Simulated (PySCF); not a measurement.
## Excited-state calculation of GaNH$_{5}$Br

- system: GaNH$_{5}$Br
- method: TDA LDA/pcSseg-0, vertical, gas phase, core orbitals frozen in the response (PySCF 2.14.0)

The geometry comes from this level: GFN2-xTB. It belongs to a series of runs on one base structure; here: LDA/pcSseg-0; 3 states, TDA; grid level 4; guess atom.

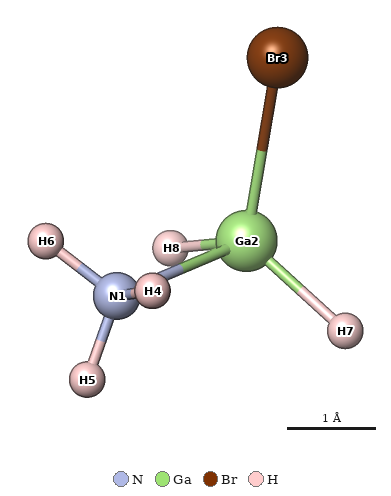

The structure as given in the input (ball-and-stick view, seen at a tilt; atoms are numbered from 1 in the order of the input). Sticks mark near contacts. Bond lengths as drawn: Br–Ga 2.27 Å, Ga–H 1.55 Å, Ga–N 2.21 Å and H–N 1.02 Å.

Input:
```
{"job": {"kind": "uv", "xc": "LDA", "basis": "pcSseg-0", "nstates": 3, "ntriplets": 5, "tda": true, "grid": 4, "scf": {"guess": "atom"}}, "charge": 0, "multiplicity": 1}
N     -1.049094     0.224899     0.043309
Ga     1.054036    -0.434111    -0.150990
Br     1.994837     1.408169     0.786630
H     -1.277135     0.402965     1.023676
H     -1.719275    -0.455469    -0.312948
H     -1.194365     1.102362    -0.460649
H      1.030087    -1.699741     0.734961
H      1.169966    -0.539661    -1.688554
```

The first line tells a small driver script what to run in PySCF; the rest is the geometry in Å.

Hardware: 1 CPU thread, shared host.

Launch command:
```bash
OMP_NUM_THREADS=1 python <driver script> task.json out
```

What the program printed:
```
final grid: 166984 points
cycle   1  E = -4544.4790902723  dE =  4.058e-01  |g| = 9.038e-01  |ddm| = 2.679e+00
cycle   2  E = -4544.1193841136  dE =  3.597e-01  |g| = 1.473e+00  |ddm| = 2.048e+00
cycle   3  E = -4544.6348091169  dE = -5.154e-01  |g| = 1.624e-01  |ddm| = 1.543e+00
cycle   4  E = -4544.6413100875  dE = -6.501e-03  |g| = 5.926e-02  |ddm| = 3.210e-01
cycle   5  E = -4544.6422902313  dE = -9.801e-04  |g| = 1.253e-02  |ddm| = 1.365e-01
cycle   6  E = -4544.6423555582  dE = -6.533e-05  |g| = 1.723e-03  |ddm| = 3.369e-02
cycle   7  E = -4544.6423568910  dE = -1.333e-06  |g| = 4.725e-04  |ddm| = 5.472e-03
cycle   8  E = -4544.6423569577  dE = -6.671e-08  |g| = 5.004e-05  |ddm| = 9.640e-04
cycle   9  E = -4544.6423569584  dE = -7.067e-10  |g| = 3.665e-06  |ddm| = 9.926e-05
converged SCF energy = -4544.6423569584

Static polarisability (au): isotropic 44.514, principal 34.862 39.774 58.906

Singlet excitations
state   eV       nm        f      main configurations
  1   5.0935    243.4   0.00005   H->L 1.00
  2   5.8090    213.4   0.07636   H-1->L 0.95
  3   6.4059    193.5   0.01162   H->L+1 0.95

Triplet excitations (Tamm-Dancoff, eV): 5.0256 5.4526 6.0341 6.5024 6.5471
```

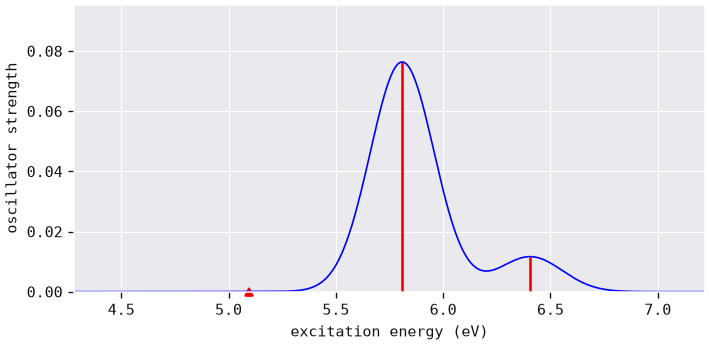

Computed excitations as sticks (degenerate states added up, dark ones marked on the axis), with a Gaussian envelope of 0.35 eV full width at half maximum, scaled to the tallest. Of the 3 states the lowest lies at 5.09 eV (f = 0.000); the strongest line is at 5.81 eV, or 213 nm (f = 0.076).

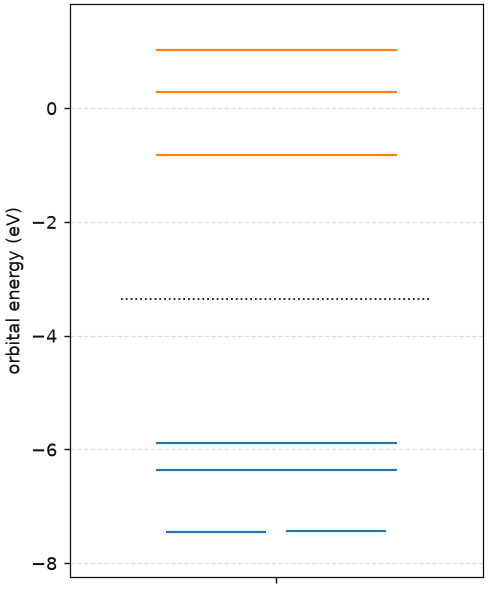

Orbital energies near the frontier; the dotted line parts filled from empty levels, and levels within 0.02 eV of each other stand side by side. Highest filled −5.88 eV, lowest empty −0.83 eV, 5.05 eV apart.

Key numbers:

```tsv
quantity	value
outcome	converged
total energy	−4544.642357 hartree
HOMO	−5.88 eV
LUMO	−0.83 eV
dipole moment	6.54 D
mean polarisability	44.51 a.u.
lowest singlet excitation	5.09 eV
wall time	3.9 s
peak memory	0.42 GiB
```

Settings chosen away from the usual ones: LDA/pcSseg-0; 3 states, TDA; grid level 4; guess atom. Spin–orbit coupling is left out, which matters for the heavy atoms.

Hardware used: one thread of Arm Neoverse V1. The machine was shared with other jobs.
